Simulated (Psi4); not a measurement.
# B$_{2}$H$_{7}$ (charge −1): single-point calculation

- system: B$_{2}$H$_{7}$, charge −1
- method: PBE0/def2-SVP, RKS (Psi4 1.11)

The geometry comes from this level: GFN2-xTB.

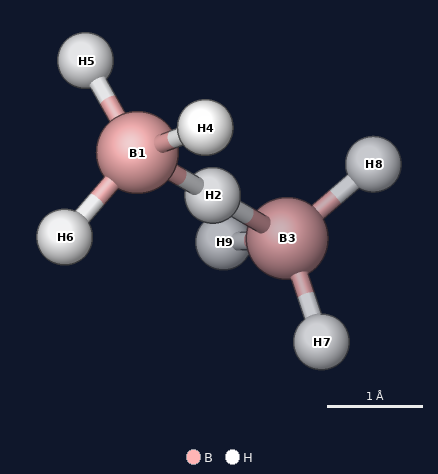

The structure (ball-and-stick view, seen at a tilt; atoms are numbered from 1 in the order of the input).

## The input (input.json)
```
{
  "schema_name": "qcschema_input",
  "schema_version": 1,
  "molecule": {
    "schema_name": "qcschema_molecule",
    "schema_version": 2,
    "symbols": ["B", "H", "B", "H", "H", "H", "H", "H", "H"],
    "geometry": [1.8877986, 0.81719317, -1.40788376, -0.00266451, 0.00578256, 0.0020976, -1.88581439, -0.81617271, 1.40652315, 1.31133765, 2.9007674, -2.09007489, 3.71745034, 0.81288459, -0.06884272, 2.06180459, -0.64762804, -3.1297833, -3.59592205, -1.24315633, -0.02099486, -2.3625734, 0.85608373, 2.86301067, -1.13139793, -2.68575436, 2.44596701],
    "molecular_charge": -1,
    "molecular_multiplicity": 1,
    "fix_symmetry": "c1",
    "fix_com": true,
    "fix_orientation": true
  },
  "driver": "energy",
  "model": {
    "method": "pbe0",
    "basis": "def2-SVP"
  },
  "keywords": {
    "reference": "rks",
    "puream": true,
    "e_convergence": 1e-09,
    "d_convergence": 1e-08,
    "scf_type": "pk",
    "dft_radial_points": 99,
    "dft_spherical_points": 590,
    "scf_properties": ["DIPOLE", "WIBERG_LOWDIN_INDICES", "MULLIKEN_CHARGES"]
  }
}
```

Machine: 1 thread of Intel Xeon @ 2.50GHz (Skylake/Cascade Lake), 176 GiB of memory available, shared host.

Launch command:
```bash
psi4 --qcschema input.json -n 1 --memory 1600MB
```

## What the program printed
```
Psi4 1.11 release

   => Loading Basis Set <=

    Name: DEF2-SVP
    Role: ORBITAL
    Keyword: BASIS

         ---------------------------------------------------------
                                   SCF
                              RKS Reference
                        1 Threads,   1525 MiB Core
         ---------------------------------------------------------

  ==> Geometry <==

    Molecular point group: c1
    Full point group: C1

    Geometry (in Bohr), charge = -1, multiplicity = 1:

       Center              X                  Y                   Z               Mass
    ------------   -----------------  -----------------  -----------------  -----------------
         B            1.887798600000     0.817193170000    -1.407883760000    11.009305360000
         H           -0.002664510000     0.005782560000     0.002097600000     1.007825032230
         B           -1.885814390000    -0.816172710000     1.406523150000    11.009305360000
         H            1.311337650000     2.900767400000    -2.090074890000     1.007825032230
         H            3.717450340000     0.812884590000    -0.068842720000     1.007825032230
         H            2.061804590000    -0.647628040000    -3.129783300000     1.007825032230
         H           -3.595922050000    -1.243156330000    -0.020994860000     1.007825032230
         H           -2.362573400000     0.856083730000     2.863010670000     1.007825032230
         H           -1.131397930000    -2.685754360000     2.445967010000     1.007825032230

  Running in c1 symmetry.

  Rotational constants: A =      2.09750  B =      0.28678  C =      0.28676 [cm^-1]
  Rotational constants: A =  62881.45155  B =   8597.45231  C =   8596.94560 [MHz]
  Nuclear repulsion =   31.711539737989941

  Charge       = -1
  Multiplicity = 1
  Electrons    = 18
  Nalpha       = 9
  Nbeta        = 9

  ==> Algorithm <==

  SCF Algorithm Type is PK.
  DIIS enabled.
  MOM disabled.
  Fractional occupation disabled.
  Guess Type is SAD.
  Energy threshold   = 1.00e-09
  Density threshold  = 1.00e-08
  Integral threshold = 1.00e-12

  ==> Primary Basis <==

  Basis Set: DEF2-SVP
    Blend: DEF2-SVP
    Number of shells: 33
    Number of basis functions: 63
    Number of Cartesian functions: 65
    Spherical Harmonics?: true
    Max angular momentum: 2

  ==> DFT Potential <==

   => LibXC <=

    Version 7.1.2

   => Composite Functional: PBE0 <=

    PBE0 Hyb-GGA Exchange-Correlation Functional

    Deriv               =              1
    GGA                 =           TRUE
    Meta                =          FALSE

    Exchange Hybrid     =           TRUE
    MP2 Hybrid          =          FALSE

   => Exchange Functionals <=

    0.7500   Perdew, Burke & Ernzerhof

   => Exact (HF) Exchange <=

    0.2500               HF

   => Correlation Functionals <=

    1.0000   Perdew, Burke & Ernzerhof

   => LibXC Density Thresholds  <==

    XC_HYB_GGA_XC_PBEH:  1.00E-15

   => Molecular Quadrature <=

    Radial Scheme          =       TREUTLER
    Pruning Scheme         =           NONE
    Nuclear Scheme         =       TREUTLER

    Blocking Scheme        =         OCTREE
    BS radius alpha        =              1
    Pruning alpha          =              1
    Radial Points          =             99
    Spherical Points       =            590
    Total Points           =         499300
    Total Blocks           =           3517
    Max Points             =            256
    Max Functions          =             63
    Weights Tolerance      =       1.00E-15

  ==> Integral Setup <==

  Using in-core PK algorithm.
   Calculation information:
      Number of atoms:                   9
      Number of AO shells:              33
      Number of primitives:             59
      Number of atomic orbitals:        65
      Number of basis functions:        63

      Integral cutoff                 1.00e-12
      Number of threads:                 1

  Performing in-core PK
  Using 4066272 doubles for integral storage.
  We computed 156030 shell quartets total.
  Whereas there are 157641 unique shell quartets.

  ==> DiskJK: Disk-Based J/K Matrices <==

    J tasked:                  Yes
    K tasked:                  Yes
    wK tasked:                  No
    Memory [MiB]:              327
    Schwarz Cutoff:          1E-12

  Cached 100.0% of DFT collocation blocks in 0.798 [GiB].

  Minimum eigenvalue in the overlap matrix is 3.0877336995E-03.
  Reciprocal condition number of the overlap matrix is 5.3100853012E-04.
    Using symmetric orthogonalization.

  ==> Pre-Iterations <==

  SCF Guess: Superposition of Atomic Densities via on-the-fly atomic UHF (no occupation information).

   -------------------------
    Irrep   Nso     Nmo
   -------------------------
     A         63      63
   -------------------------
    Total      63      63
   -------------------------

  ==> Iterations <==

                        Total Energy        Delta E     RMS |[F,P]|

   @RKS iter SAD:   -52.92191420305124   -5.29219e+01   0.00000e+00
   @RKS iter   1:   -53.58001597541798   -6.58102e-01   7.54099e-03 DIIS/ADIIS
   @RKS iter   2:   -53.66785243711189   -8.78365e-02   5.79863e-03 DIIS/ADIIS
   @RKS iter   3:   -53.77385500649358   -1.06003e-01   2.63908e-04 DIIS/ADIIS
   @RKS iter   4:   -53.77405269680331   -1.97690e-04   5.45207e-05 DIIS
   @RKS iter   5:   -53.77406133358777   -8.63678e-06   3.65708e-06 DIIS
   @RKS iter   6:   -53.77406136632176   -3.27340e-08   2.14227e-06 DIIS
   @RKS iter   7:   -53.77406137935974   -1.30380e-08   5.70950e-07 DIIS
   @RKS iter   8:   -53.77406138037459   -1.01485e-09   1.84517e-08 DIIS
   @RKS iter   9:   -53.77406138037558   -9.87654e-13   1.18513e-09 DIIS
  Energy and wave function converged.

  ==> Post-Iterations <==

   Electrons on quadrature grid:
      Ntotal   =   17.9999994910 ; deviation = -5.090e-07

    Orbital Energies [Eh]
    ---------------------

    Doubly Occupied:

       1A     -6.557796     2A     -6.557435     3A     -0.366620
       4A     -0.291118     5A     -0.150055     6A     -0.137153
       7A     -0.137076     8A     -0.119293     9A     -0.119232

    Virtual:

      10A      0.209546    11A      0.293241    12A      0.331221
      13A      0.331274    14A      0.347375    15A      0.347497
      16A      0.386316    17A      0.402174    18A      0.461141
      19A      0.461166    20A      0.461629    21A      0.484649
      22A      0.511141    23A      0.511209    24A      0.699076
      25A      0.793066    26A      0.849877    27A      0.850071
      28A      0.887067    29A      0.887120    30A      0.949063
      31A      0.949195    32A      1.070316    33A      1.070399
      34A      1.092791    35A      1.203856    36A      1.203912
      37A      1.596991    38A      1.627161    39A      1.627462
      40A      1.654031    41A      1.654360    42A      1.689267
      43A      1.689607    44A      1.695875    45A      1.695938
      46A      1.910862    47A      1.961481    48A      1.961650
      49A      2.084575    50A      2.117436    51A      2.232185
      52A      2.232452    53A      2.353432    54A      2.353852
      55A      2.535890    56A      2.536218    57A      2.712937
      58A      2.756614    59A      2.785624    60A      2.785786
      61A      2.804477    62A      2.804662    63A      3.040387

    Final Occupation by Irrep:
              A
    DOCC [     9 ]
    NA   [     9 ]
    NB   [     9 ]

  @RKS Final Energy:   -53.77406138037558

   => Energetics <=

    Nuclear Repulsion Energy =             31.7115397379899413
    One-Electron Energy =                -136.2324538275041732
    Two-Electron Energy =                  58.9540622769072300
    DFT Exchange-Correlation Energy =      -8.2072095677685724
    Empirical Dispersion Energy =           0.0000000000000000
    VV10 Nonlocal Energy =                  0.0000000000000000
    Total Energy =                        -53.7740613803755778

Computation Completed

Properties will be evaluated at   0.000000,   0.000000,   0.000000 [a0]

Properties computed using the SCF density matrix

 Multipole Moments:

 ------------------------------------------------------------------------------------
     Multipole            Electronic (a.u.)      Nuclear  (a.u.)        Total (a.u.)
 ------------------------------------------------------------------------------------

 L = 1.  Multiply by 2.5417464519 to convert [e a0] to [Debye]
 Dipole X            :         -0.0043778            0.0079557            0.0035779
 Dipole Y            :         -0.0017039            0.0040819            0.0023780
 Dipole Z            :          0.0026937           -0.0054235           -0.0027298
 Magnitude           :                                                    0.0050900

 ------------------------------------------------------------------------------------
  Mulliken Charges: (a.u.)
   Center  Symbol    Alpha    Beta     Spin     Total
       1     B     2.66150  2.66150  0.00000 -0.32299
       2     H     0.41874  0.41874  0.00000  0.16251
       3     B     2.66206  2.66206  0.00000 -0.32412
       4     H     0.54286  0.54286  0.00000 -0.08572
       5     H     0.54289  0.54289  0.00000 -0.08579
       6     H     0.54288  0.54288  0.00000 -0.08577
       7     H     0.54299  0.54299  0.00000 -0.08599
       8     H     0.54304  0.54304  0.00000 -0.08609
       9     H     0.54303  0.54303  0.00000 -0.08606

   Total alpha =  9.00000, Total beta =  9.00000, Total charge = -1.00000

  Wiberg Bond Indices using Orthogonal Lowdin Orbitals:

  Irrep: 1 Size: 9 x 9

                 1                   2                   3                   4                   5

    1     0.00000000000000     0.50505210661568     0.34958586269788     0.97467807215122     0.97470718919644
    2     0.50505210661568     0.00000000000000     0.50705161684990     0.01966949414507     0.01960952598916
    3     0.34958586269788     0.50705161684990     0.00000000000000     0.00925829134217     0.00925190856989
    4     0.97467807215122     0.01966949414507     0.00925829134217     0.00000000000000     0.02331847222599
    5     0.97470718919644     0.01960952598916     0.00925190856989     0.02331847222599     0.00000000000000
    6     0.97471404258586     0.01958452979941     0.00925857234074     0.02331525753198     0.02329621667067
    7     0.00926524779251     0.01972995585753     0.97460768618751     0.00036279401684     0.00155050841415
    8     0.00924658216474     0.01974716459022     0.97459606754592     0.00060867319935     0.00036151310634
    9     0.00923830107580     0.01965563293840     0.97466940473029     0.00155176743360     0.00061355617821

                 6                   7                   8                   9

    1     0.97471404258586     0.00926524779251     0.00924658216474     0.00923830107580
    2     0.01958452979941     0.01972995585753     0.01974716459022     0.01965563293840
    3     0.00925857234074     0.97460768618751     0.97459606754592     0.97466940473029
    4     0.02331525753198     0.00036279401684     0.00060867319935     0.00155176743360
    5     0.02329621667067     0.00155050841415     0.00036151310634     0.00061355617821
    6     0.00000000000000     0.00061490661708     0.00155204177221     0.00036305053648
    7     0.00061490661708     0.00000000000000     0.02326137406085     0.02327586816208
    8     0.00155204177221     0.02326137406085     0.00000000000000     0.02328794849354
    9     0.00036305053648     0.02327586816208     0.02328794849354     0.00000000000000

  Atomic Valences:

 #  #
 Irrep: 1
      1:    3.806487404280122
      2:    1.130100026785371
      3:    3.808279410264298
      4:    1.052762822046208
      5:    1.052708890350841
      6:    1.052698617854431
      7:    1.052668341108550
      8:    1.052661364933165
      9:    1.052655529548396

	total time  =         14 seconds =       0.23 minutes

    Psi4 run time: 0:00:14.04
```

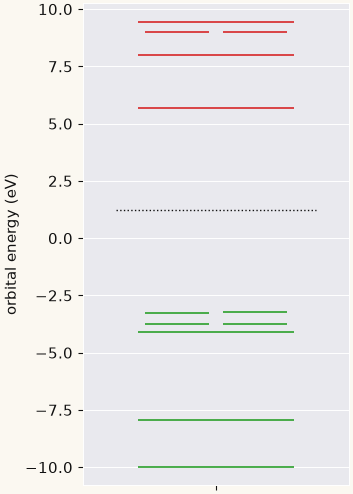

Orbital energies near the frontier; the dotted line parts filled from empty levels, and levels within 0.02 eV of each other stand side by side. Highest filled −3.24 eV, lowest empty 5.70 eV, 8.94 eV apart.

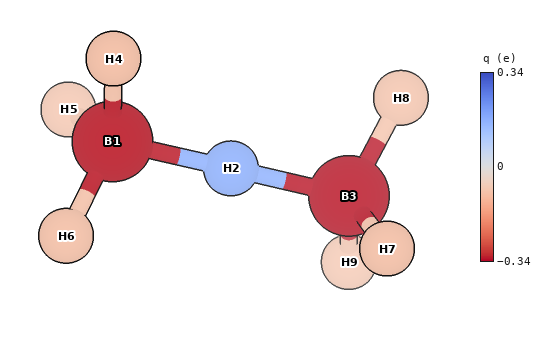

Mulliken charges, as the colour of each atom (ball-and-stick view, seen at a tilt; atoms are numbered from 1 in the order of the input). By element: B −0.32 and H −0.09 to +0.16 e.

## Results in brief

| quantity | value |
| --- | --- |
| outcome | converged |
| total energy | −53.774061 hartree |
| basis functions | 63 |
| HOMO | −3.24 eV |
| LUMO | 5.70 eV |
| wall time | 16 s |
| peak memory | 1.1 GiB |
